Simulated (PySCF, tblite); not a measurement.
# CH3BCl4Ge: geometry, infrared bands and NMR shifts

Aim: predict the infrared bands and NMR shifts of CH3BCl4Ge (`Cl[B](Cl)[GeH2][CH](Cl)Cl`).

The runs use tblite 0.8.0 and PySCF 2.14.0, with density-fitted response routines of our own; the level of theory stands in each step. All values are computed, except where a source is named. Atoms count from 0, in the outputs and in this text.

### 1 The molecule as given

10 atoms, charge 0, multiplicity 1; geometry from: force field or distance geometry start.

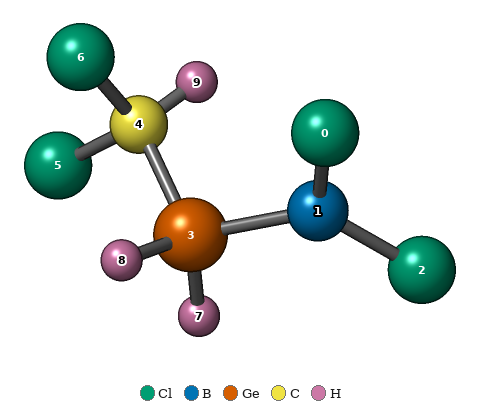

The starting geometry (chlorine teal, boron blue, germanium orange, carbon yellow, hydrogen pink), atoms numbered.

### 2 Optimising the geometry with GFN2-xTB

The job: settings as JSON, then the geometry in Å.

```
{"job": {"kind": "relax", "xc": "GFN2-xTB", "basis": "xTB"}, "charge": 0, "multiplicity": 1}
Cl     1.762000     2.386300    -0.093800
B      1.757000     0.567500    -0.204100
Cl     3.144200    -0.396900    -0.957200
Ge     0.194100    -0.415700     0.574200
C     -1.440100    -0.144300    -0.448000
Cl    -2.477600    -1.541900    -0.144400
Cl    -2.183800     1.360000     0.173300
H      0.521400    -1.934800     0.598800
H     -0.080300     0.128100     1.992900
H     -1.188000    -0.003600    -1.514200
```

Launch:

```bash
$ OMP_NUM_THREADS=1 python probes_run.py task.json out
```

One launch serves the whole session: the jobs run in the order shown.

The log of the run:

```text
step      E/eV     max force
  0    -681.82969    2.192
  1    -682.04318    1.730
  2    -682.25086    1.071
  3    -682.28026    0.456
  4    -682.30486    0.293
  5    -682.32089    0.331
  6    -682.32746    0.305
  7    -682.33621    0.183
  8    -682.34226    0.199
  9    -682.34860    0.203
 10    -682.35250    0.199
 11    -682.35442    0.123
 12    -682.35519    0.072
 13    -682.35564    0.069
 14    -682.35616    0.068
 15    -682.35684    0.095
 16    -682.35747    0.084
 17    -682.35794    0.066
 18    -682.35837    0.072
 19    -682.35900    0.084
 20    -682.36005    0.134
 21    -682.36176    0.194
 22    -682.36392    0.200
 23    -682.36586    0.138
 24    -682.36735    0.113
 25    -682.36856    0.113
 26    -682.36983    0.133
 27    -682.37117    0.137
 28    -682.37223    0.093
 29    -682.37290    0.077
 30    -682.37342    0.075
 31    -682.37418    0.089
 32    -682.37543    0.114
 33    -682.37709    0.127
 34    -682.37843    0.090
 35    -682.37917    0.053
 36    -682.37977    0.069
 37    -682.38050    0.084
 38    -682.38140    0.104
 39    -682.38227    0.080
 40    -682.38294    0.057
 41    -682.38336    0.052
 42    -682.38369    0.059
 43    -682.38412    0.045
 44    -682.38448    0.052
 45    -682.38488    0.055
 46    -682.38552    0.067
 47    -682.38639    0.084
 48    -682.38725    0.081
 49    -682.38785    0.052
 50    -682.38815    0.050
 51    -682.38843    0.048
 52    -682.38892    0.057
 53    -682.38940    0.067
 54    -682.38971    0.049
 55    -682.38987    0.031
 56    -682.39001    0.030
 57    -682.39018    0.041
 58    -682.39035    0.042
 59    -682.39046    0.028
 60    -682.39052    0.021
 61    -682.39057    0.025
 62    -682.39067    0.040
 63    -682.39085    0.061
 64    -682.39113    0.071
 65    -682.39142    0.059
 66    -682.39164    0.038
 67    -682.39179    0.037
 68    -682.39199    0.052
 69    -682.39230    0.067
 70    -682.39264    0.060
 71    -682.39285    0.032
 72    -682.39292    0.019
 73    -682.39295    0.024
 74    -682.39298    0.021
 75    -682.39307    0.015
 76    -682.39313    0.020
 77    -682.39321    0.026
 78    -682.39331    0.027
 79    -682.39347    0.029
 80    -682.39364    0.034
 81    -682.39377    0.030
 82    -682.39386    0.027
 83    -682.39400    0.028
 84    -682.39419    0.038
 85    -682.39449    0.058
 86    -682.39483    0.062
 87    -682.39512    0.041
 88    -682.39537    0.037
 89    -682.39564    0.042
 90    -682.39579    0.082
 91    -682.39628    0.067
 92    -682.39669    0.050
 93    -682.39731    0.050
 94    -682.39752    0.050
 95    -682.39784    0.046
 96    -682.39822    0.071
 97    -682.39824    0.116
 98    -682.39925    0.073
 99    -682.40009    0.087
100    -682.40007    0.246
101    -682.40188    0.078
102    -682.40275    0.057
103    -682.40221    0.230
104    -682.40375    0.034
105    -682.40416    0.027
106    -682.40464    0.111
107    -682.40494    0.021
108    -682.40501    0.026
109    -682.40504    0.021
110    -682.40507    0.022
111    -682.40510    0.017
112    -682.40514    0.014
113    -682.40518    0.020
114    -682.40524    0.030
115    -682.40532    0.036
116    -682.40542    0.034
117    -682.40554    0.027
118    -682.40567    0.016
119    -682.40583    0.025
120    -682.40132    0.321
121    -682.40594    0.028
122    -682.40600    0.022
123    -682.40616    0.028
124    -682.40619    0.005
```

Along the way: (not every step is listed) (the energy doesn't fall at every step)

| step | energy from step 0 (eV) | largest force (eV/Å) |
| --- | --- | --- |
| 0 | 0.0000 | 2.1917 |
| 1 | -0.2135 | 1.7298 |
| 2 | -0.4212 | 1.0707 |
| 3 | -0.4506 | 0.4561 |
| 4 | -0.4752 | 0.2925 |
| 5 | -0.4912 | 0.3310 |
| 6 | -0.4978 | 0.3055 |
| 7 | -0.5065 | 0.1827 |
| 8 | -0.5126 | 0.1986 |
| 19 | -0.5293 | 0.0844 |
| 30 | -0.5437 | 0.0749 |
| 41 | -0.5537 | 0.0524 |
| 52 | -0.5592 | 0.0571 |
| 63 | -0.5612 | 0.0608 |
| 74 | -0.5633 | 0.0209 |
| 85 | -0.5648 | 0.0584 |
| 96 | -0.5685 | 0.0712 |
| 107 | -0.5752 | 0.0214 |
| 118 | -0.5760 | 0.0165 |
| 119 | -0.5761 | 0.0245 |
| 120 | -0.5716 | 0.3209 |
| 121 | -0.5762 | 0.0283 |
| 122 | -0.5763 | 0.0225 |
| 123 | -0.5765 | 0.0279 |
| 124 | -0.5765 | 0.0046 |

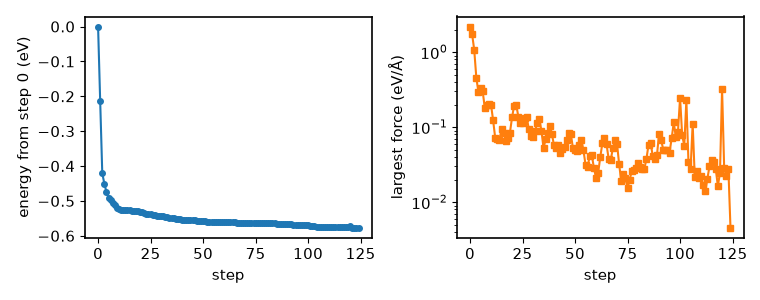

Energy and largest force along the relaxation.

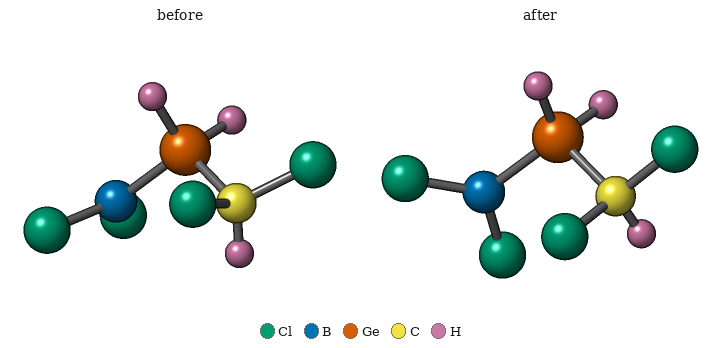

Before and after, at one scale.

Distances of close pairs at the start and the end, largest changes first:

| bond | before (Å) | after (Å) | change (Å) |
| --- | --- | --- | --- |
| B1–Cl2 | 1.850 | 1.704 | -0.146 |
| Cl0–B1 | 1.822 | 1.698 | -0.124 |
| Ge3–C4 | 1.947 | 2.000 | +0.054 |
| Ge3–H7 | 1.554 | 1.502 | -0.052 |
| Ge3–H8 | 1.544 | 1.495 | -0.049 |
| B1–Ge3 | 2.004 | 2.041 | +0.038 |
| C4–H9 | 1.105 | 1.088 | -0.017 |
| C4–Cl6 | 1.789 | 1.775 | -0.014 |

The next job starts from the end point, and lists it.

### 3 Infrared spectrum with GFN2-xTB

The job: settings as JSON, then the geometry in Å.

```
{"job": {"kind": "ir", "xc": "GFN2-xTB", "basis": "xTB"}, "charge": 0, "multiplicity": 1}
Cl     2.316952     2.083268     0.755467
B      1.743457     0.726414    -0.089141
Cl     2.336489     0.378962    -1.648578
Ge     0.263443    -0.445970     0.686999
C     -1.324710    -0.319628    -0.522655
Cl    -2.686010    -1.164732     0.209866
Cl    -1.696544     1.407611    -0.696079
H      0.530080    -1.920792     0.791521
H     -0.271923    -0.021428     2.017137
H     -1.202351    -0.719051    -1.527065
```

The log of the run:

```text
mode    cm-1     km/mol
  1      10.3      0.08
  2      26.5      0.49
  3      39.9      0.40
  4     110.7      0.93
  5     134.2      0.58
  6     157.1      3.58
  7     200.5      8.49
  8     265.1      4.33
  9     321.7      7.92
 10     350.6      0.70
 11     408.4     14.73
 12     508.6     21.37
 13     619.8     60.01
 14     676.2     25.07
 15     690.1    122.78
 16     724.2     38.93
 17     768.5     29.28
 18     779.7     44.42
 19     842.1    137.60
 20    1088.9      3.06
 21    1153.3     42.65
 22    1991.6    232.30
 23    2066.2    298.00
 24    2952.6      0.85
```

The strongest bands and the atoms that carry them (share of the mass-weighted mode):

| cm⁻¹ | km/mol | atoms |
| --- | --- | --- |
| 620 | 60.0 | H7 57 %, C4 25 % |
| 690 | 122.8 | C4 44 %, H7 29 %, H8 14 % |
| 724 | 38.9 | C4 68 %, Cl5 11 % |
| 780 | 44.4 | B1 78 %, Cl0 13 % |
| 842 | 137.6 | H8 49 %, H7 45 % |
| 1153 | 42.6 | H9 94 % |
| 1992 | 232.3 | H7 86 %, H8 13 % |
| 2066 | 298.0 | H8 86 %, H7 13 % |

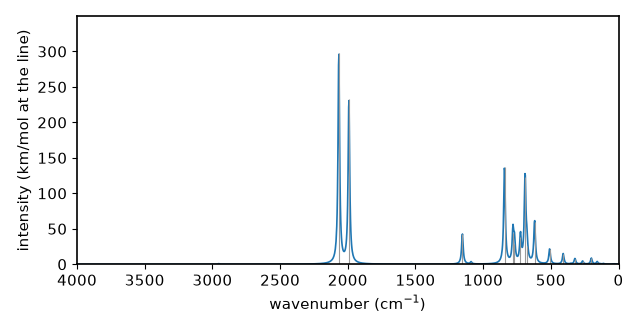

The infrared spectrum from these modes, unscaled. Lines are broadened to a width of 14 cm⁻¹ (Lorentzian).

### 4 Shielding tensors: PBE0/pcSseg-1

Settings changed since step 3:

```diff
@@ -1,2 +1,2 @@
-{"job": {"kind": "ir", "xc": "GFN2-xTB", "basis": "xTB"}, "charge": 0, "multiplicity": 1}
+{"job": {"kind": "nmr", "xc": "PBE0", "basis": "pcSseg-1"}, "charge": 0, "multiplicity": 1}
 Cl     2.316952     2.083268     0.755467
```

Level: GIAO PBE0/pcSseg-1 NMR shielding, non-relativistic, gas phase.

The log of the run:

```text
coarse grid: 50456 points
cycle   1  E = -3981.3020326169  dE =  2.080e-01  |g| = 8.918e-01  |ddm| = 3.223e+00
cycle   2  E = -3981.2452264831  dE =  5.681e-02  |g| = 9.756e-01  |ddm| = 1.150e+00
cycle   3  E = -3981.3677401991  dE = -1.225e-01  |g| = 1.562e-01  |ddm| = 8.043e-01
cycle   4  E = -3981.3731813941  dE = -5.441e-03  |g| = 6.688e-02  |ddm| = 1.838e-01
cycle   5  E = -3981.3740731834  dE = -8.918e-04  |g| = 8.108e-03  |ddm| = 5.320e-02
cycle   6  E = -3981.3740873680  dE = -1.418e-05  |g| = 3.443e-03  |ddm| = 1.135e-02
cycle   7  E = -3981.3740904209  dE = -3.053e-06  |g| = 8.359e-04  |ddm| = 3.656e-03
final grid: 98560 points
cycle   8  E = -3981.3741232499  dE =  4.112e-08  |g| = 1.011e-03  |ddm| = 2.066e-03
cycle   9  E = -3981.3741230491  dE =  2.008e-07  |g| = 1.368e-03  |ddm| = 2.195e-03
cycle  10  E = -3981.3741234758  dE = -4.267e-07  |g| = 1.323e-04  |ddm| = 1.239e-03
cycle  11  E = -3981.3741234797  dE = -3.880e-09  |g| = 2.945e-05  |ddm| = 1.370e-04
cycle  12  E = -3981.3741234799  dE = -1.555e-10  |g| = 4.588e-06  |ddm| = 2.462e-05
converged SCF energy = -3981.3741234799

GIAO shielding tensors (ppm)
atom      isotropic    diamagn.    paramagn.     s11        s22        s33       span
  0 Cl     541.771    1146.474    -604.703    150.010    586.469    888.835    738.824
  1 B       29.767     191.000    -161.233    -27.864     20.492     96.674    124.538
  2 Cl     569.397    1147.069    -577.672    189.848    610.014    908.329    718.482
  3 Ge    1493.164    2753.451   -1260.287   1388.640   1492.897   1597.955    209.315
  4 C      115.250     247.107    -131.857     72.670    135.000    138.080     65.410
  5 Cl     707.140    1145.200    -438.060    430.735    691.640    999.045    568.310
  6 Cl     705.942    1145.958    -440.016    419.834    694.096   1003.897    584.064
  7 H       27.352      27.967      -0.615     20.917     22.599     38.541     17.624
  8 H       27.607      27.977      -0.370     21.360     24.095     37.366     16.006
  9 H       25.923      28.581      -2.658     21.644     26.090     30.036      8.392
```

Run time: 52 s. Hardware: 1 thread of Arm Neoverse N1, shared host; peak memory 1 GiB.

Shifts follow as δ = σ(reference) − σ, with reference shieldings (ppm) from runs at the same level and on the same kind of geometry: 1H TMS 31.72, 13C TMS 186.9, 11B BF3·OEt2 100.1, 73Ge GeMe4 1331, 35Cl HCl 950. The references are single molecules in the gas phase. Atoms listed in one row are averaged.

| atoms | environment | σ (ppm) | δ (ppm) |
| --- | --- | --- | --- |
| C4 | sp3 CH bonded to 2 Cl and Ge | 115.2 | 71.7 |
| H9 | hydrogen on an sp3 CH bonded to 2 Cl and Ge | 25.92 | 5.79 |
| H7, H8 | hydrogen on a germanium bonded to C, B | 27.48 | 4.24 |
| Cl0, Cl2 | chlorine bonded to B | 556 | 394 |
| Cl5, Cl6 | chlorine bonded to C | 707 | 243 |
| B1 | boron bonded to 2 Cl, Ge | 29.8 | 70.3 |
| Ge3 | germanium bonded to C, B, 2 H | 1493 | -162 |

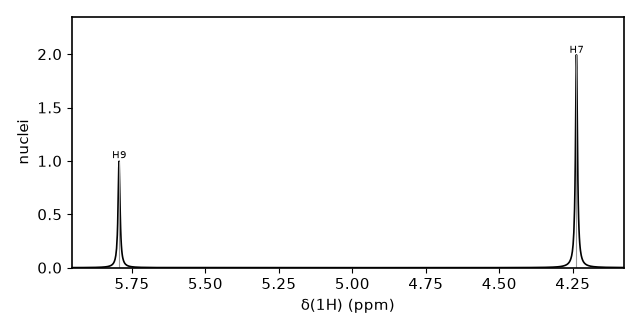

1H lines at the computed shifts, without couplings. Lines are broadened to a width of 0.01 ppm (Lorentzian).

Charges from the same density, by scheme (e):

| atoms | Mulliken | IAO | Hirshfeld | ESP fit |
| --- | --- | --- | --- | --- |
| Cl0, Cl2 | -0.12 | 0.01 | -0.03 | -0.05 |
| B1 | 0.21 | -0.11 | 0.08 | 0.09 |
| Ge3 | 0.31 | 0.50 | 0.22 | 0.33 |
| C4 | -0.45 | -0.34 | -0.05 | -0.54 |
| Cl5, Cl6 | -0.06 | -0.06 | -0.05 | 0.00 |

Hirshfeld charges:

| atom | value (e) |
| --- | --- |
| Cl0 | -0.03 |
| B1 | 0.08 |
| Cl2 | -0.03 |
| Ge3 | 0.22 |
| C4 | -0.05 |
| Cl5 | -0.05 |
| Cl6 | -0.06 |
| H7 | -0.07 |
| H8 | -0.06 |
| H9 | 0.04 |

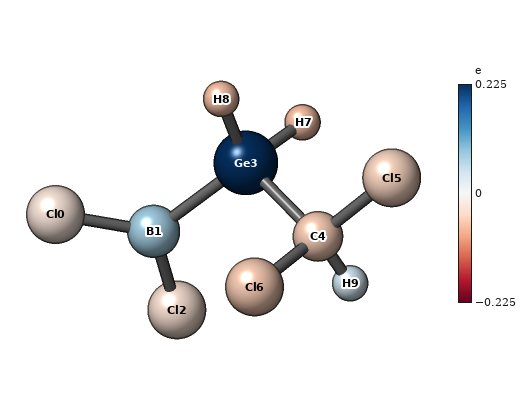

Hirshfeld charges, as colours on the atoms.

Mayer bond orders: Cl0–B1 1.21, B1–Cl2 1.18, B1–Ge3 0.90, Ge3–C4 0.75, C4–Cl5 0.99, C4–Cl6 0.97.

### 5 Outcome

| quantity | value |
| --- | --- |
| strongest single infrared mode (GFN2-xTB) | 2066 cm⁻¹, 298 km/mol |
| zero-point energy (GFN2-xTB) | 24.1 kcal/mol |
| 13C shifts against TMS (PBE0/pcSseg-1) | 71.7 ppm |
| 1H shifts against TMS (PBE0/pcSseg-1, means over atoms taken as alike) | 5.79, 4.24 ppm |
| 35Cl shifts against HCl (PBE0/pcSseg-1, means over atoms taken as alike) | 394, 243 ppm |
| 11B shifts against BF3·OEt2 (PBE0/pcSseg-1) | 70.3 ppm |
| 73Ge shifts against GeMe4 (PBE0/pcSseg-1) | -162 ppm |

What this shows: The optimisation took 124 steps and gained 0.577 eV; among the close pairs (by a distance rule), B1–Cl2 changed most, from 1.850 to 1.704 Å. No mode is imaginary among the 24: a minimum at this level. The strongest single mode, at 2066 cm⁻¹, moves mainly H8. Unscaled tight-binding wavenumbers are off by several per cent, some by more. Its intensities can rank the bands wrongly. C4 stands next to heavy halogen, whose spin-orbit shielding this run leaves out, so the computed shift lies too far downfield, most of all for carbon beside Br or I. The most deshielded hydrogen is H9 (hydrogen on an sp3 CH bonded to 2 Cl and Ge), at 5.79 ppm: its carbon carries Cl, which withdraws density. At PBE0/pcSseg-1: The largest span, 729 ppm, is at Cl0, Cl2, where the paramagnetic term is -591 ppm. Spin-orbit coupling is left out, which matters for shieldings and couplings at and beside the heavy atoms.
